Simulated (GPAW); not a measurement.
**STM contrast on 2H-WSTe monolayer**

Aim: Tersoff-Hamann images of 2H-WSTe monolayer at several biases.

Calculated with GPAW 26.7.0; GPAW, PAW setups; layer in a repeated cell with vacuum, relaxation of atoms and in-plane cell, in the first sound run; inputs show where later runs differ.

## 1. The starting structure

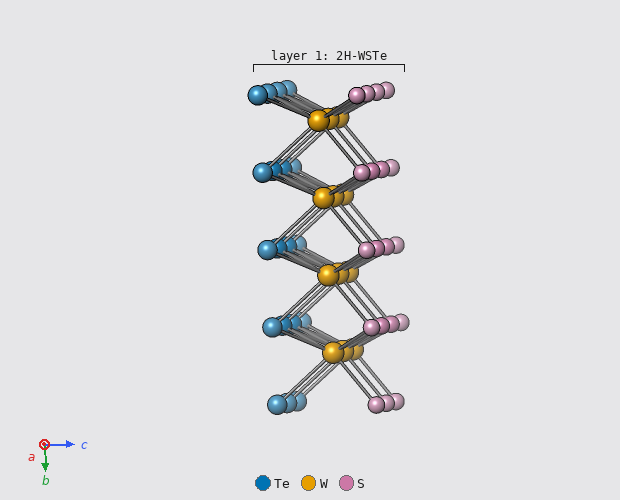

The starting structure, seen from the side, with the c axis across the page (tellurium blue, tungsten orange, sulfur pink). 2×3×1 cells are drawn. Some periodic images of atoms are drawn too.

The cell holds 3 atoms: 1 Te, 1 W and 1 S. Cell: a = 3.365 Å, b = 3.365 Å, c = 19.714 Å, α = 90.0°, β = 90.0°, γ = 120.0°. Vacuum lies along c.

## 2. Relaxing the atoms

The atoms are relaxed first, since the surface dipole, and with it the work function, follows the positions of the outer layers.

The input, run.py:

```python
import json
import numpy as np
from ase import Atoms
from ase.filters import FrechetCellFilter
from ase.optimize import BFGS
from gpaw import GPAW, PW

slab = Atoms(
    ['Te', 'W', 'S'],
    positions=[
        [-0.00000, 1.94278, 8.00000],
        [0.00000, 0.00000, 10.09613],
        [-0.00000, 1.94278, 11.71365]],
    cell=[[3.365, 0.0, 0.0], [-1.6825, 2.91418, 0.0], [0.0, 0.0, 19.7137]],
    pbc=[True, True, True])

slab.calc = GPAW(mode=PW(600), xc='PBE', kpts={'size': (9, 9, 1), 'gamma': True},
                 occupations={'name': 'fermi-dirac', 'width': 0.05}, nbands='160%',
                 convergence={'density': 1e-05}, maxiter=200,
                 symmetry={'tolerance': 1e-3}, txt='slab.txt')
result = {}
# The in-plane cell is free; stress needs a cell that repeats along all three vectors
path = []
opt = BFGS(FrechetCellFilter(slab, mask=[1, 1, 0, 0, 0, 1]), maxstep=0.2)
opt.attach(lambda: path.append((slab.get_potential_energy(), slab.positions.tolist(), slab.get_forces().tolist())))
result['relaxed'] = bool(opt.run(fmax=0.02, steps=45))
result['path'] = path
result['cell'] = slab.cell.tolist()
print('in-plane lattice', slab.cell.cellpar().round(4)[[0, 1, 5]])
energy = slab.get_potential_energy()
fermi = slab.calc.get_fermi_level()
v = slab.calc.get_electrostatic_potential().mean((0, 1)) - fermi
n = slab.calc.get_pseudo_density().mean((0, 1))
L = slab.cell[2, 2]
z = np.arange(len(v)) * L / len(v)
low, high = slab.positions[:, 2].min(), slab.positions[:, 2].max()
below, above = np.interp([low - 5.8, high + 5.8], z, v)
slopes = [np.interp(x, z, np.gradient(v, z)) for x in (low - 5.8, high + 5.8)]
eps = np.array([[slab.calc.get_eigenvalues(k, s) for k in range(len(slab.calc.get_ibz_k_points()))]
                for s in range(slab.calc.get_number_of_spins())]) - fermi
top, bottom = eps[eps < 0].max(), eps[eps > 0].min()
dipole = slab.get_dipole_moment()[2]
print(f'energy {energy:.4f} eV, Fermi level {fermi:.4f} eV, dipole {dipole:.5f} e A')
print(f'potential 5.8 A off the faces, from the Fermi level: lower {below:.4f} eV, upper {above:.4f} eV')
print(f'slope of the potential there: lower {slopes[0]:.5f}, upper {slopes[1]:.5f} eV/A')
print(f'nearest levels on the mesh: {top:.4f} and {bottom:.4f} eV')
print('magnetic moment', round(slab.get_magnetic_moment(), 3))
result.update(energy=energy, fermi=fermi, dipole=dipole, below=below, above=above, slopes=slopes, edges=[top, bottom],
              z=z.tolist(), v=v.tolist(), n=n.tolist(), positions=slab.positions.tolist(),
              forces=slab.get_forces(apply_constraint=False).tolist(), moments=slab.get_magnetic_moments().tolist())
json.dump(result, open('result.json', 'w'))
```

Run with:

```console
$ OMP_NUM_THREADS=1 OPENBLAS_NUM_THREADS=1 python run.py
```

What it wrote:

```text
Step          Energy          fmax
BFGS:    0      -19.674556        2.097606
BFGS:    1      -19.804838        1.769778
BFGS:    2      -19.997771        0.697119
BFGS:    3      -20.016313        0.307733
BFGS:    4      -20.021045        0.274533
BFGS:    5      -20.035456        0.191414
BFGS:    6      -20.036249        0.111036
BFGS:    7      -20.036538        0.006126
in-plane lattice [  3.3621   3.3622 120.    ]
energy -20.0365 eV, Fermi level 0.0781 eV, dipole -0.10691 e A
potential 5.8 A off the faces, from the Fermi level: lower 4.1541 eV, upper 4.6263 eV
slope of the potential there: lower -0.09994, upper -0.10005 eV/A
nearest levels on the mesh: -0.6157 and 0.6419 eV
magnetic moment 0.0
```

It took 3.1 min on 1 thread of Arm Neoverse V2, shared host; peak memory 0.32 GiB.

This step gave:

- dipole along the normal: -0.1069 e·Å
- levels nearest the Fermi level on the mesh: -0.6157, 0.6419 eV from the Fermi level

The electrostatic potential energy of an electron (without an applied field's), less the Fermi level, planar mean by z:

| z (Å) | electrostatic potential energy of an electron (without an applied field's), less the Fermi level, planar mean (eV) |
| --- | --- |
| 0 | 4.39 |
| 1 | 4.29 |
| 2 | 4.19 |
| 3 | 4.09 |
| 4 | 3.99 |
| 5 | 3.88 |
| 6 | 3.64 |
| 7 | 1.01 |
| 8 | -22.1 |
| 9 | -5.72 |
| 10 | -21.0 |
| 11 | -7.44 |
| 12 | -5.57 |
| 13 | 4.55 |
| 14 | 4.94 |
| 15 | 4.86 |
| 16 | 4.76 |
| 17 | 4.66 |
| 18 | 4.56 |
| 19 | 4.46 |

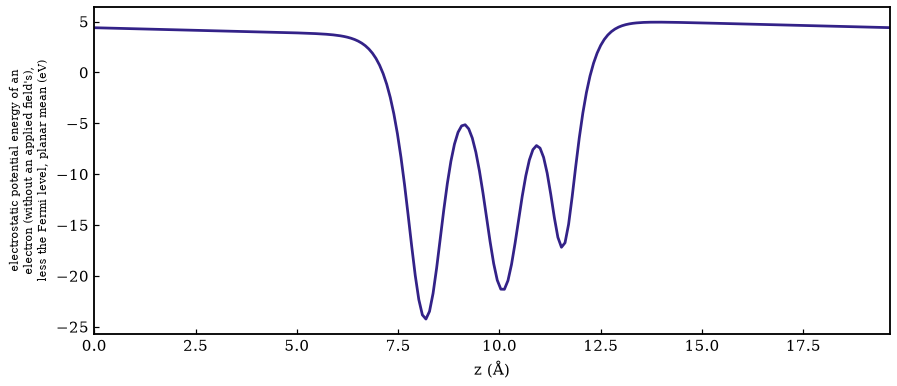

Electrostatic potential energy of an electron (without an applied field's), less the Fermi level, planar mean, plotted against z.

The pseudo valence density, planar mean by z:

```csv
z (Å),"pseudo valence density, planar mean (e/Å³)"
4,2.3e-5
6,0.00704
8,0.177
10,1.30
12,0.348
14,0.00125
16,3.9e-6
```

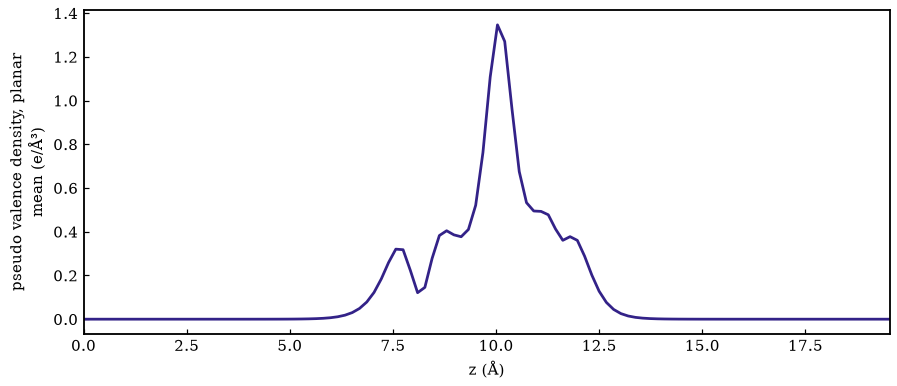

Pseudo valence density, planar mean, plotted against z.

The relaxation lowered the energy of the cell by 0.362 eV (energies extrapolated to zero smearing; the optimiser's log prints free energies). The largest force left on a free atom is 0.0061 eV/Å.

## 3. Plane waves, PBE

With the geometry fixed, the planar mean of the potential gives the vacuum level on each side.

This step: GPAW, PAW setups; slab in vacuum (GPAW 26.7.0).

The cell differs from the one that the last finished run ended in (c 19.714 → 19.391 Å).

The input, run.py:

```python
import json
import numpy as np
from ase import Atoms
from ase.dft.stm import STM
from gpaw import GPAW, PW

slab = Atoms(
    ['Te', 'W', 'S'],
    positions=[
        [-0.00000, 1.94113, 8.00000],
        [-0.00000, 0.00000, 9.90808],
        [-0.00000, 1.94113, 11.39144]],
    cell=[[3.36215, -0.0, 0.0], [-1.68107, 2.91171, 0.0], [0.0, 0.0, 19.3914]],
    pbc=[True, True, False])

slab.calc = GPAW(mode=PW(400), xc='PBE', kpts={'size': (9, 9, 1), 'gamma': True},
                 occupations={'name': 'fermi-dirac', 'width': 0.05}, nbands='160%',
                 convergence={'density': 1e-05}, maxiter=200,
                 poissonsolver={'dipolelayer': 'xy'},
                 symmetry={'tolerance': 1e-3}, txt='slab.txt')
result = {}
energy = slab.get_potential_energy()
fermi = slab.calc.get_fermi_level()
v = slab.calc.get_electrostatic_potential().mean((0, 1)) - fermi
n = slab.calc.get_pseudo_density().mean((0, 1))
L = slab.cell[2, 2]
z = np.arange(len(v)) * L / len(v)
low, high = slab.positions[:, 2].min(), slab.positions[:, 2].max()
below, above = np.interp([low - 5.8, high + 5.8], z, v)
slopes = [np.interp(x, z, np.gradient(v, z)) for x in (low - 5.8, high + 5.8)]
eps = np.array([[slab.calc.get_eigenvalues(k, s) for k in range(len(slab.calc.get_ibz_k_points()))]
                for s in range(slab.calc.get_number_of_spins())]) - fermi
top, bottom = eps[eps < 0].max(), eps[eps > 0].min()
dipole = slab.get_dipole_moment()[2]
print(f'energy {energy:.4f} eV, Fermi level {fermi:.4f} eV, dipole {dipole:.5f} e A')
print(f'potential 5.8 A off the faces, from the Fermi level: lower {below:.4f} eV, upper {above:.4f} eV')
print(f'slope of the potential there: lower {slopes[0]:.5f}, upper {slopes[1]:.5f} eV/A')
print(f'nearest levels on the mesh: {top:.4f} and {bottom:.4f} eV')
print('magnetic moment', round(slab.get_magnetic_moment(), 3))
result.update(energy=energy, fermi=fermi, dipole=dipole, below=below, above=above, slopes=slopes, edges=[top, bottom],
              z=z.tolist(), v=v.tolist(), n=n.tolist(), positions=slab.positions.tolist(),
              forces=slab.get_forces(apply_constraint=False).tolist(), moments=slab.get_magnetic_moments().tolist())

# Images need the states of the whole zone, up to time reversal
slab.calc = slab.calc.fixed_density(symmetry={'point_group': False}, txt='states.txt', nbands='250%',
                                    convergence={'bands': 'CBM+1.3'})
stm = STM(slab)
result['stm'] = []
for bias in [-1.0, 1.0]:
    height = high + 3.5
    current = stm.get_averaged_current(bias, height)
    x, y, h = stm.scan(bias, current)
    i, f = divmod(height / L * stm.ldos.shape[2], 1)
    I = abs((1 - f) * stm.ldos[:, :, int(i)] + f * stm.ldos[:, :, int(i) + 1])
    print(f'bias {bias} V: mean current at 3.5 A {current:.4e}, corrugation {np.ptp(h):.4f} A')
    result['stm'].append(dict(bias=bias, current=current, h=(h - high).tolist(), I=I.tolist()))
json.dump(result, open('result.json', 'w'))
```

What it wrote:

```text
energy -19.9978 eV, Fermi level 0.1436 eV, dipole -0.07619 e A
potential 5.8 A off the faces, from the Fermi level: lower 3.7035 eV, upper 5.1071 eV
slope of the potential there: lower 0.00002, upper -0.00004 eV/A
nearest levels on the mesh: -0.6081 and 0.6374 eV
magnetic moment 0.0
bias -1.0 V: mean current at 3.5 A 1.0126e-05, corrugation 0.1416 A
bias 1.0 V: mean current at 3.5 A 4.7046e-06, corrugation 0.1845 A
```

Elapsed: 55 s, on 1 thread; peak memory 0.32 GiB.

Numbers from this step:

* dipole along the normal: -0.07619 e·Å
* levels nearest the Fermi level on the mesh: -0.6081, 0.6374 eV from the Fermi level
* upper work function: 5.107 eV
* lower work function: 3.704 eV
* corrugation -1: 0.1416 Å
* corrugation 1: 0.1845 Å
* upper ionisation energy: 5.715 eV

Electrostatic potential energy of an electron (without an applied field's), less the Fermi level, planar mean against z:

| z (Å) | electrostatic potential energy of an electron (without an applied field's), less the Fermi level, planar mean (eV) |
| --- | --- |
| 0 | 4.41 |
| 2 | 3.70 |
| 4 | 3.70 |
| 6 | 3.44 |
| 8 | -24.1 |
| 10 | -20.9 |
| 12 | -1.54 |
| 14 | 5.09 |
| 16 | 5.11 |
| 18 | 5.11 |

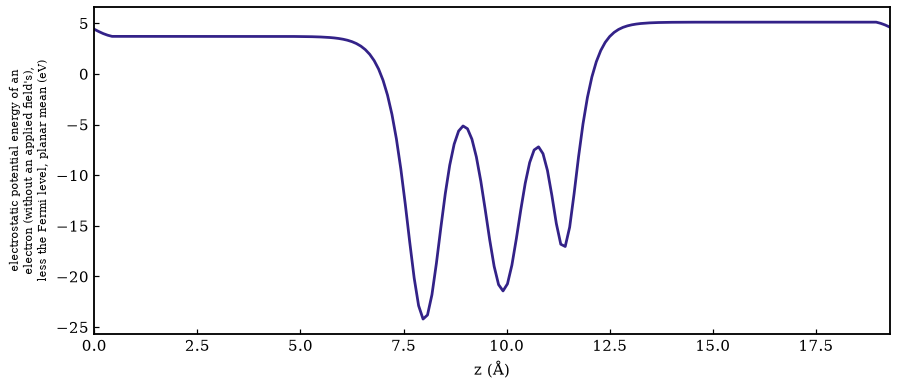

Electrostatic potential energy of an electron (without an applied field's), less the Fermi level, planar mean, plotted against z.

Pseudo valence density, planar mean against z:

```csv
z (Å),"pseudo valence density, planar mean (e/Å³)"
4,4.2e-5
6,0.0118
8,0.124
10,1.26
12,0.273
14,7.0e-4
16,2.7e-6
```

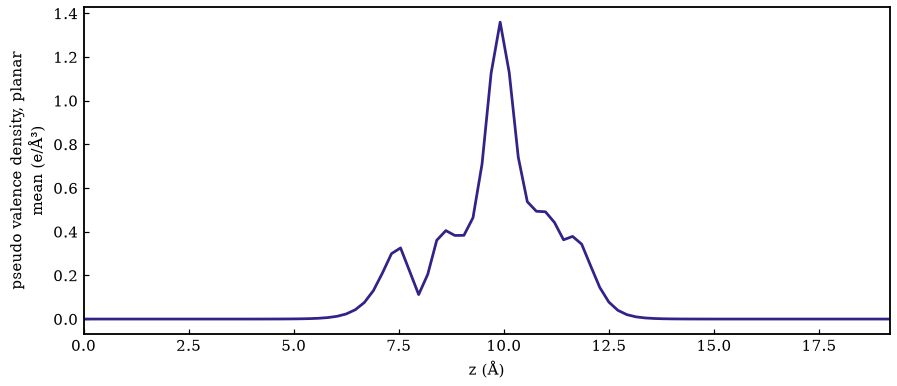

Pseudo valence density, planar mean, plotted against z.

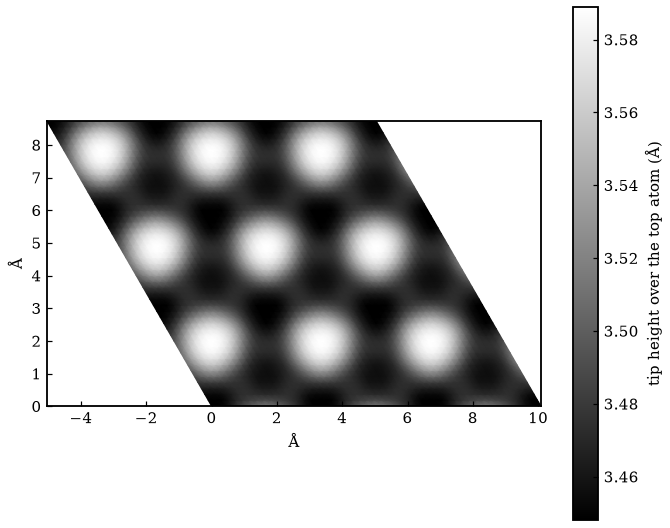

Tip height over the top atom over a1 and a2. Sample bias -1 V, constant current at the mean current 3.5 Å over the top atom. The cell is repeated, with its origin at the lower left corner.

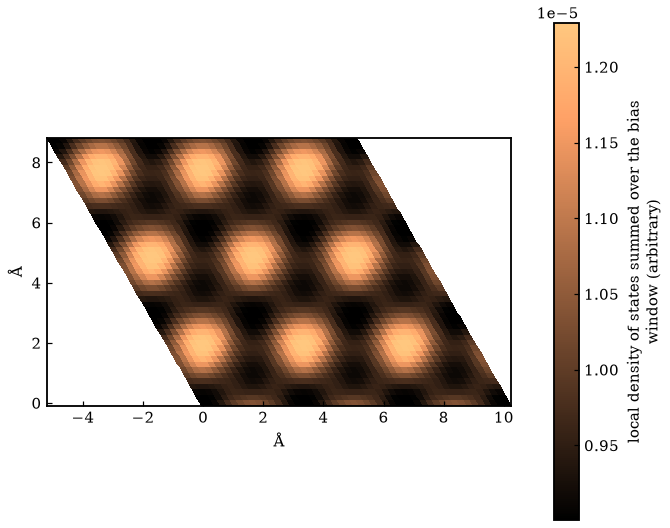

Local density of states summed over the bias window over a1 and a2. Sample bias -1 V, constant height 3.5 Å over the top atom. The cell is repeated, with its origin at the lower left corner.

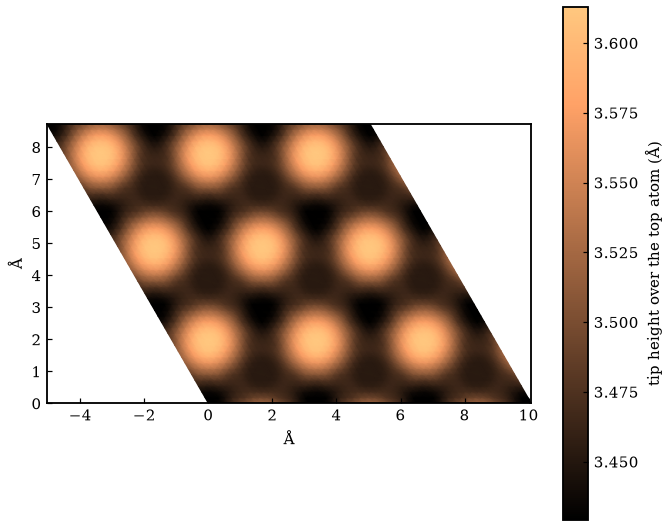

Tip height over the top atom over a1 and a2. Sample bias 1 V, constant current at the mean current 3.5 Å over the top atom. The cell is repeated, with its origin at the lower left corner.

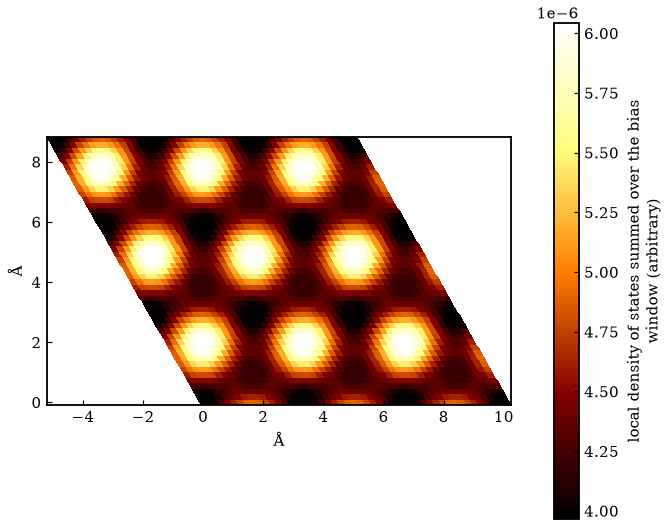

Local density of states summed over the bias window over a1 and a2. Sample bias 1 V, constant height 3.5 Å over the top atom. The cell is repeated, with its origin at the lower left corner.

The layer is gapped, so the Fermi level lies somewhere inside the gap, set by smearing and numerics, and these work functions are no property of the material; the band edges below the vacuum level are. The potential is flat to 3.6e-5 eV/Å where it is read, so the vacuum is wide enough.

## 4. A changed run

One more run, with changed settings.

run.py: that of step 3 with these lines changed.

```diff
@@ -3,3 +3,2 @@
 from ase import Atoms
-from ase.dft.stm import STM
 from gpaw import GPAW, PW
@@ -15,5 +14,5 @@
 
-slab.calc = GPAW(mode=PW(400), xc='PBE', kpts={'size': (9, 9, 1), 'gamma': True},
+slab.calc = GPAW(mode=PW(400), xc='pbe96', kpts={'size': (9, 9, 1), 'gamma': True},
                  occupations={'name': 'fermi-dirac', 'width': 0.05}, nbands='160%',
-                 convergence={'density': 1e-05}, maxiter=200,
+                 convergence={'density': 1e-05}, maxiter=100,
                  poissonsolver={'dipolelayer': 'xy'},
@@ -42,16 +41,2 @@
               forces=slab.get_forces(apply_constraint=False).tolist(), moments=slab.get_magnetic_moments().tolist())
-
-# Images need the states of the whole zone, up to time reversal
-slab.calc = slab.calc.fixed_density(symmetry={'point_group': False}, txt='states.txt', nbands='250%',
-                                    convergence={'bands': 'CBM+1.3'})
-stm = STM(slab)
-result['stm'] = []
-for bias in [-1.0, 1.0]:
-    height = high + 3.5
-    current = stm.get_averaged_current(bias, height)
-    x, y, h = stm.scan(bias, current)
-    i, f = divmod(height / L * stm.ldos.shape[2], 1)
-    I = abs((1 - f) * stm.ldos[:, :, int(i)] + f * stm.ldos[:, :, int(i) + 1])
-    print(f'bias {bias} V: mean current at 3.5 A {current:.4e}, corrugation {np.ptp(h):.4f} A')
-    result['stm'].append(dict(bias=bias, current=current, h=(h - high).tolist(), I=I.tolist()))
 json.dump(result, open('result.json', 'w'))
```

What it wrote:

```text
NameError: Unknown functional: pbe96.
```

Run time: 0.61 s. Hardware: 1 thread; peak memory 0.1 GiB.

The program refused the input before any cycle.

The program's message: “NameError: Unknown functional: pbe96.”

The change that led to it: xc = "pbe96".

## 5. Outcome

```
work function, upper and lower face (Fermi level placed in the gap by the smearing) : 5.107 and 3.704 eV
ionisation energy from the upper face (highest filled level on the mesh)            : 5.72 eV
electron affinity from the upper face (lowest empty Kohn-Sham level on the mesh)    : 4.47 eV
dipole along the normal                                                             : -0.0762 e Å
corrugation at -1 V                                                                 : 0.142 Å
corrugation at 1 V                                                                  : 0.184 Å
```

The corrugation at constant current is largest at 1 V, where the tip height varies by 0.18 Å over the cell. Negative sample bias images filled states, positive bias empty ones. The two faces differ by 1.4 eV, the step that the slab's dipole makes (e p/(ε0 A) gives 1.4 eV), so the dipole layer is needed. The levels nearest the Fermi level on the mesh lie 1.25 eV apart, so the slab is gapped there: the smearing puts the Fermi level inside the gap, and from either face the ionisation energy is the work function plus 0.61 eV. Both are Kohn-Sham levels on the mesh, and semilocal gaps are too small, so the affinity tends to come out too large and the ionisation energy too small. The images are of Tersoff-Hamann type: an s-wave tip, no tip-sample forces, heights closer than in a microscope. With elements this heavy, spin-orbit coupling can move band edges by tenths of an eV. The relaxation of atoms and cell ran in a fully periodic cell without the dipole layer, so the atoms of this polar layer felt a small spurious field. Biases count from a Fermi level whose place in the gap is arbitrary, so only their reach past the band edges has a meaning. The layer's cell and atoms come from the relaxation; spin-orbit coupling and temperature are left out.

[Logs are printed without paths, hosts, clocks, repeated set-up lines and the standing remarks that a program may print on its own settings, such as how far it seeks lower states.]

[Hosts, paths, dates, database ids (printed as entryN), source tags and the programs' standing remarks are cut or masked in the printed files.]
